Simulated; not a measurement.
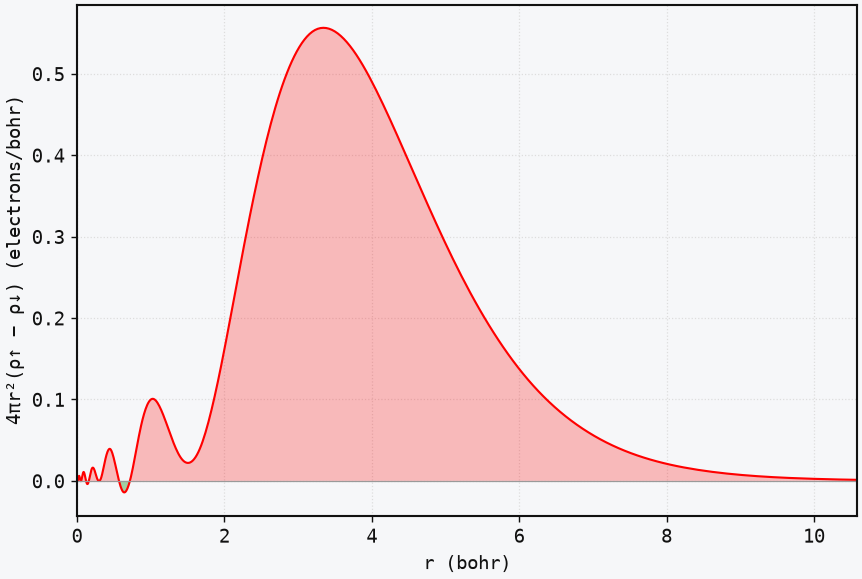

System: Lr with charge +0.75, configuration [Rn] 5f14 7s1.25 7p1 (7s: 1 up, 0.25 down, 7p: 1 up, 0 down). Theory: scalar-relativistic Kohn-Sham, r2SCAN, spin-polarised, spherical densities, finite nucleus (computed with the in-house radial solver).

```
Z 103
configuration [Rn] 5f14 7s1 7s0.25 7p1
relativity scalar-relativistic
functional r2scan,r2scan
spin polarised
nucleus finite rms 5.9465 fm
c 137.035999084
```

The plot shows the radial spin density.

Question: What does the plot show?

Answer: The curve integrates to 1.75 unpaired electrons, held by 7s (+0.75) and 7p (+1). Its largest value, 0.556 electrons/bohr, lies near r = 3.3 bohr. Regions of the opposite sign are negligible.

Time and hardware: the run behind this took 0.28 s on one thread (processor not recorded).
